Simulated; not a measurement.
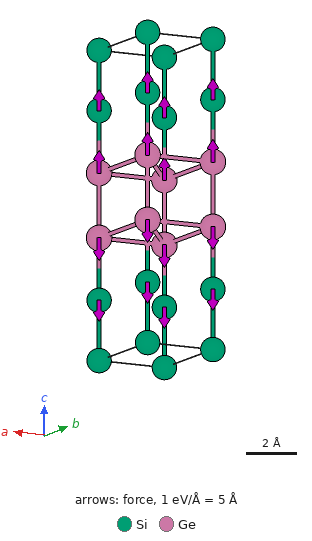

Starting geometry of solid Si₃Ge₂ (a generated structure, set up in P6/mmm) with the computed forces as purple arrows. A ball-and-stick model of the cell of the calculation, seen from a free direction.

Computed with an electronic-structure code, DFT PBE, scalar-relativistic, plane waves, PAW; settings changed.

Input
```yaml
crystal:
  lattice:
    - [2.7158932959, 0.0, 0.0]
    - [-1.3579466479, 2.3520325882, 0.0]
    - [0.0, 0.0, 13.4406973839]
  atoms:
    - { symbol: Si, position: [0.0, 0.0, 0.8057554535] }
    - { symbol: Si, position: [0.0, 0.0, 0.0] }
    - { symbol: Si, position: [0.0, 0.0, 0.1942445465] }
    - { symbol: Ge, position: [0.0, 0.0, 0.3953850563] }
    - { symbol: Ge, position: [0.0, 0.0, 0.6046149437] }
basis:
  ecutwfc: 420
kpoints:
  mp_grid: { grid: [18, 18, 4] }
hamiltonian:
  xc: pbe
scf:
  occupations: { method: gaussian, width: 0.1 }
output:
  forces: true
  eigenvalues: true
  stress: true
relax:
  adjacent_minimum: "off"
  f_tol: 0.01
  max_steps: 80
  cell: { stress_tol: 0.05 }
accuracy: medium
```

Run as
```bash
dft run input.yaml --threads 1 --pin off --max-ram 2560MiB --backend cpu --events-out ev --progress --plain --runs-dir out
```

What follows when this structure is relaxed?

Answer. It isn't relaxed: the largest force vector, on Ge atoms, is 0.20 eV/Å. The atoms end up moving mostly along the starting forces (cosine between the two patterns 0.99). The energy falls by 29.1 meV per atom in 3 accepted moves (4 points after the start). Largest force component: 0.2 eV/Å at the start, 0.0049 eV/Å at the end. The pressure goes from −1.65 to 0.01 GPa. At 1 point the geometry stayed and the basis and grid were re-selected for the new cell (energy shift of less than 0.05 meV per atom at most each time). The largest moves relative to the cell, 0.041 Å, are those of Si1 and Si3. Si3 goes along −c. By element the largest moves are Si 0.041 Å, Ge 0.031 Å. The volume changes by −1.9 %, with a = b 2.716 → 2.753 Å (+1.4 %), c 13.441 → 12.827 Å (−4.6 %). Near-neighbour distances that change, for instance: Si1–Si2 2.611 → 2.451 Å, Si1–Ge5 2.703 → 2.589 Å, Ge4–Ge5 2.812 → 2.747 Å, Ge4–Ge4 2.716 → 2.753 Å. The space group stays P6/mmm (No. 191). The run took 57 s on 1 thread of AMD EPYC 7R43 64-Core Processor (Zen 3), with other jobs on the host, peak memory 0.57 GiB.
